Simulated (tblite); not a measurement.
Run report: InSe, single-point calculation

InSe (slab, 4 atoms in the cell), computed with GFN1-xTB tight binding on a periodic cluster of cells at the zone centre (tblite 0.8.0).

The run did not end well. The geometry comes from this level: r2SCAN.

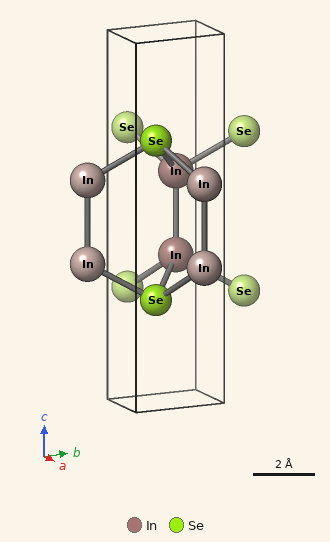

*The structure as given in the input (ball-and-stick view of the cell of the calculation, with the vacuum cut short, seen slightly off an axis; neighbours outside the cell are drawn fainter).*

Near neighbours in the crystal (not all of them lie inside the picture): In has 1 In at 2.80 Å and 3 Se at 2.65 Å; Se has 3 In at 2.65 Å.

## Outcome

- outcome: ended with an error
- hardware: 1 thread of Arm Neoverse V2, 24 GiB of memory available, shared host
- wall time: 0.79 s
- peak memory: 0.1 GiB

## Diagnosis

The run ended with an error.

## Input file
```python
import json
from ase import Atoms
from ase.build import make_supercell
from ase.units import Bohr, GPa, Hartree
from tblite.interface import Calculator

atoms = Atoms(['In', 'In', 'Se', 'Se'],
              cell=[[4.03722033, 0.0, 0.0], [-2.01861017, 3.49633537, 0.0], [0.0, 0.0, 33.765176]],
              scaled_positions=[[0.333333333, 0.666666667, 0.367185318], [0.333333333, 0.666666667, 0.284373555], [0.666666667, 0.333333333, 0.404573481], [0.666666667, 0.333333333, 0.246985391]],
              pbc=True)
cluster = make_supercell(atoms, [[3, 0, 0], [0, 3, 0], [0, 0, 1]])
calc = Calculator('GFN1-xTB', cluster.numbers, cluster.positions / Bohr, lattice=cluster.cell[:] / Bohr, periodic=cluster.pbc)
calc.set('temperature', 0.02 / Hartree)
calc.set('max-iter', 150)
res = calc.singlepoint()
levels = res.get('orbital-energies') * Hartree
nv = round(res.get('orbital-occupations').sum() / 2)
cells = len(cluster) // len(atoms)
out = {'energy_per_cell': res.get('energy') * Hartree / cells, 'homo': levels[nv - 1], 'lumo': levels[nv],
       'stress': (-res.get('virial') * Hartree / cluster.get_volume() / GPa).tolist(), 'charges': res.get('charges')[:len(atoms)].tolist(), 'electrons': 2 * nv / cells}
json.dump(out, open('results.json', 'w'))
for key, value in out.items():
    print(key, value)
```

Launched with:
```bash
python run.py
```

## The program's output
```
------------------------------------------------------------
  cycle        total energy    energy error   density error
------------------------------------------------------------
      1     0.2791298866451E-01   0.0000000E+00   0.0000000E+00
------------------------------------------------------------

tblite.exceptions.TBLiteRuntimeError: (sygvd) failed to solve eigenvalue problem. info=189
```
